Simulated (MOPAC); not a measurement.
**PM6 run of ZnBr2 (SMILES [Br][Zn][Br])**

Aim: the adiabatic ionisation energy of ZnBr2 at PM6, from 2 runs. 

The results are computed with MOPAC 23.2.5.

5 further runs of the same task are left out: 1 that didn't finish, 4 set aside as unsound or not needed.

### Step 1. The system as given

ZnBr2: 3 atoms, total charge 0, spin state singlet. As SMILES, `[Br][Zn][Br]`. All atoms were displaced at random from a relaxed shape. The run starts from this shape.

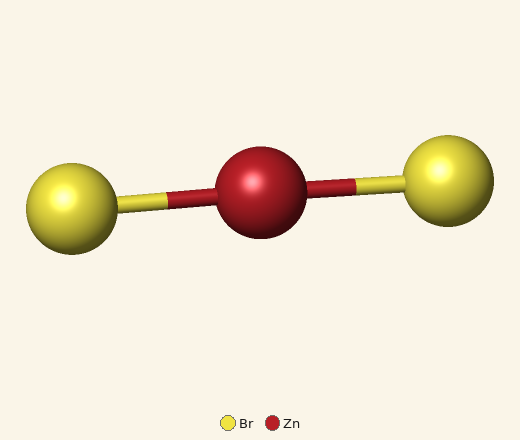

Viewed from a chosen angle; bromine yellow, zinc red.

### Step 2. A geometry optimisation at PM6

File calc.mop:

```
PM6 PRECISE CYCLES=300 SINGLET GNORM=0.01 DISP BONDS THREADS=1 AUX(PRECISION=6)
optimise of Br2Zn

Br     0.980169 +1     1.818812 +1     0.710398 +1
Zn    -0.018266 +1    -0.024203 +1    -0.001122 +1
Br    -0.983127 +1    -1.898683 +1    -0.744707 +1
```

Launch:

```
$ mopac calc.mop
```

calc.out:

```text
MOPAC v23.2.5
PM6 CALCULATION RESULTS
[...]
 *  GNORM      - EXIT WHEN GRADIENT NORM DROPS BELOW 0.010
[...]
           Empirical Formula: Br2 Zn  =     3 atoms
      MOLECULAR POINT GROUP   :   D2h
[...]
 CYCLE:     1 TIME:   0.008 TIME LEFT:  2.00D  GRAD.:     5.543 HEAT: -32.39829
[...]
 CYCLE:    12 TIME:   0.000 TIME LEFT:  2.00D  GRAD.:     0.000 HEAT: -32.45999
[...]
     SCF FIELD WAS ACHIEVED
[...]
                              SUM =        -32.45999 KCAL/MOL = FINAL HEAT OF FORMATION
          TOTAL ENERGY            =       -486.37448 EV
          ELECTRONIC ENERGY       =       -784.50102 EV
          CORE-CORE REPULSION     =        298.12654 EV
          COSMO AREA              =        112.68 SQUARE ANGSTROMS
          COSMO VOLUME            =         91.78 CUBIC ANGSTROMS
          GRADIENT NORM           =          0.00010          =       0.00006 PER ATOM
          IONIZATION POTENTIAL    =         11.067074 EV
          HOMO LUMO ENERGIES (EV) =        -11.067 -0.919
          NO. OF FILLED LEVELS    =          8
          MOLECULAR WEIGHT        =        225.1880         POINT GROUP:  D*h
[...]
                             CARTESIAN COORDINATES
   1   Br        0.967955887     1.810425560     0.710178179
   2   Zn       -0.006708351    -0.035035585    -0.012160752
   3   Br       -0.981368493    -1.880497819    -0.734501947
           Empirical Formula: Br2 Zn  =     3 atoms
      MOLECULAR POINT GROUP   :   D*h
[...]
              NET ATOMIC CHARGES AND DIPOLE CONTRIBUTIONS
  ATOM NO.   TYPE          CHARGE      No. of ELECS.   s-Pop       p-Pop       d-Pop
    1         Br          -0.173045        7.1730     1.96544     5.20622     0.00138
    2         Zn           0.346090        1.6539     1.09040     0.56351
    3         Br          -0.173045        7.1730     1.96544     5.20622     0.00138
 DIPOLE           X         Y         Z       TOTAL
 POINT-CHG.    -0.000     0.000     0.000     0.000
 HYBRID        -0.000     0.000     0.000     0.000
 SUM           -0.000     0.000     0.000     0.000
[...]
 * JOB ENDED NORMALLY *
[...]
```

It took 0.08 s on 1 thread of AMD EPYC 7R13 (Zen 3), shared host.

The path in brief:

| step | energy from the first frame kept (eV) | largest force (eV/Å) |
| --- | --- | --- |
| 0 | 0.0000 | 0.1723 |
| 1 | -0.0016 | 0.0780 |
| 2 | -0.0021 | 0.0661 |
| 3 | -0.0025 | 0.0278 |
| 4 | -0.0026 | 0.0174 |
| 5 | -0.0026 | 0.0146 |
| 6 | -0.0026 | 0.0193 |
| 7 | -0.0027 | 0.0202 |
| 8 | -0.0027 | 0.0059 |
| 9 | -0.0027 | 0.0021 |
| 10 | -0.0027 | 0.0010 |
| 11 | -0.0027 | 0.0000 |

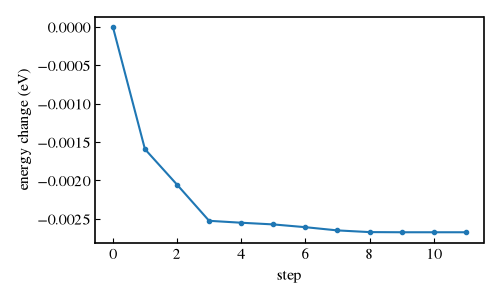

Energy along the run.

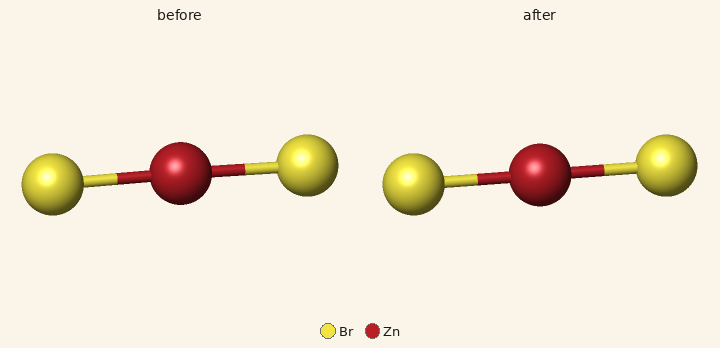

Before and after, at one scale.

After the run. Bond lengths: Br1–Zn2 2.209 Å, Zn2–Br3 2.208 Å. Angles: Br1–Zn2–Br3 180.0°.

### Step 3. The doublet cation: a structure relaxation at PM6

File input.mop:

```
PM6 CHARGE=1 UHF DOUBLET CYCLES=300 GNORM=0.05 DISP AUX(PRECISION=6) THREADS=1
PM6 optimise

Br 0.967956 1 1.810426 1 0.710178 1
Zn -0.006708 1 -0.035036 1 -0.012161 1
Br -0.981368 1 -1.880498 1 -0.734502 1
```

Launch:

```
$ mopac input.mop
```

input.out:

```text
MOPAC v23.2.5
PM6 CALCULATION RESULTS
[...]
 *  GNORM      - EXIT WHEN GRADIENT NORM DROPS BELOW 0.050
[...]
           Empirical Formula: Br2 Zn  =     3 atoms
      MOLECULAR POINT GROUP   :   D*h
[...]
 CYCLE:     1 TIME:   0.008 TIME LEFT:  2.00D  GRAD.:    45.220 HEAT:  211.5907
[...]
 CYCLE:    14 TIME:   0.008 TIME LEFT:  2.00D  GRAD.:     0.047 HEAT:  208.3110
[...]
     SCF FIELD WAS ACHIEVED
[...]
                              SUM =        208.31099 KCAL/MOL = FINAL HEAT OF FORMATION
          TOTAL ENERGY            =       -475.93367 EV
          ELECTRONIC ENERGY       =       -760.38249 EV
          CORE-CORE REPULSION     =        284.44882 EV
          COSMO AREA              =        115.03 SQUARE ANGSTROMS
          COSMO VOLUME            =         93.78 CUBIC ANGSTROMS
          GRADIENT NORM           =          0.04677          =       0.02700 PER ATOM
          IONIZATION POTENTIAL    =         15.204104 EV
          ALPHA SOMO LUMO (EV)    =        -15.209 -6.502
          BETA  SOMO LUMO (EV)    =        -15.204 -9.612
          NO. OF ALPHA ELECTRONS  =          8
          NO. OF BETA  ELECTRONS  =          7
          MOLECULAR WEIGHT        =        225.1880         POINT GROUP:  C*v
[...]
                             CARTESIAN COORDINATES
   1   Br        1.042885321     1.953192822     0.766294855
   2   Zn       -0.045706617    -0.108293929    -0.040681617
   3   Br       -1.021021549    -1.956997844    -0.764820720
           Empirical Formula: Br2 Zn  =     3 atoms
      MOLECULAR POINT GROUP   :   C*v
[...]
              NET ATOMIC CHARGES AND DIPOLE CONTRIBUTIONS
  ATOM NO.   TYPE          CHARGE      No. of ELECS.   s-Pop       p-Pop       d-Pop
    1         Br           0.454610        6.5454     1.97485     4.56863     0.00191
    2         Zn           0.542866        1.4571     1.06277     0.39436
    3         Br           0.002525        6.9975     1.96548     5.03017     0.00182
 DIPOLE           X         Y         Z       TOTAL
 POINT-CHG.     2.172     4.116     1.612     4.926
 HYBRID         0.294     0.558     0.219     0.668
 SUM            2.466     4.675     1.831     5.593
[...]
                    (S**2)  =    0.756586
[...]
 * JOB ENDED NORMALLY *
[...]
```

Run time: 0.1 s. Hardware: 1 thread of AMD EPYC 7R13 (Zen 3), shared host.

The path in brief:

| step | energy from the first frame kept (eV) | largest force (eV/Å) |
| --- | --- | --- |
| 0 | 0.0000 | 1.5231 |
| 1 | -0.0894 | 0.5391 |
| 2 | -0.1076 | 0.4124 |
| 3 | -0.1400 | 0.0297 |
| 4 | -0.1416 | 0.0399 |
| 5 | -0.1418 | 0.0298 |
| 6 | -0.1420 | 0.0144 |
| 7 | -0.1420 | 0.0137 |
| 8 | -0.1421 | 0.0273 |
| 9 | -0.1421 | 0.0299 |
| 10 | -0.1422 | 0.0075 |
| 11 | -0.1422 | 0.0039 |
| 12 | -0.1422 | 0.0020 |
| 13 | -0.1422 | 0.0016 |

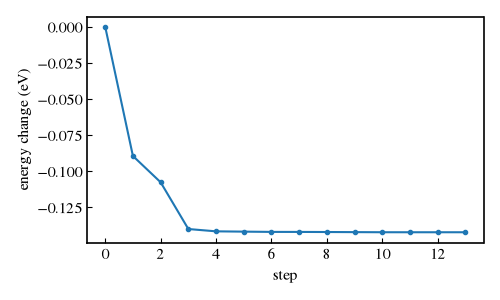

Energy along the run.

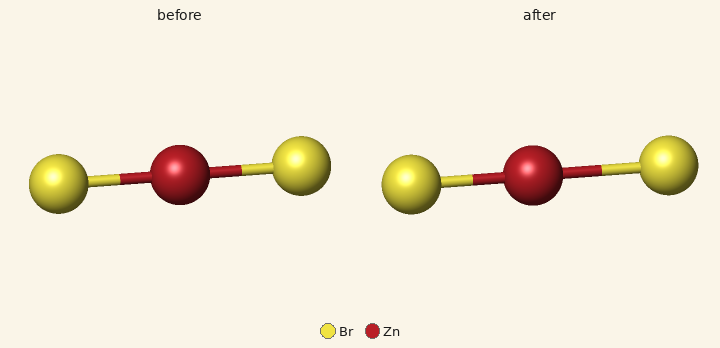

Before and after, at one scale.

After the run. Bond lengths: Br1–Zn2 2.467 Å, Zn2–Br3 2.212 Å. Angles: Br1–Zn2–Br3 180.0°.

### Step 4. Outcome

At PM6:

```
                                                               quantity           value
                                    run 1, PM6: total energy at the end    -17.87393 Eh
                                              run 1, PM6: dipole moment          0.00 D
                                                run 1, PM6: HOMO energy       -11.07 eV
                                                run 1, PM6: LUMO energy        -0.92 eV
                                              run 1, PM6: HOMO–LUMO gap        10.15 eV
                                          run 1, PM6: heat of formation  -32.5 kcal/mol
                                doublet cation: total energy at the end    -17.49024 Eh
                             doublet cation: HOMO energy (over α and β)       -15.20 eV
                             doublet cation: LUMO energy (over α and β)        -9.61 eV
                                      doublet cation: heat of formation  208.3 kcal/mol
                                                   doublet cation: ⟨S²⟩           0.757
adiabatic ionisation energy (to the doublet cation, no zero-point term)       10.441 eV
```

What this shows: The adiabatic ionisation energy (to the doublet cation, no zero-point term) is 10.44 eV (241 kcal/mol). The optimisation (run 1, PM6) took 11 steps and changed the energy by -0.003 eV. The optimisation (doublet cation) took 13 steps and changed the energy by -0.142 eV.
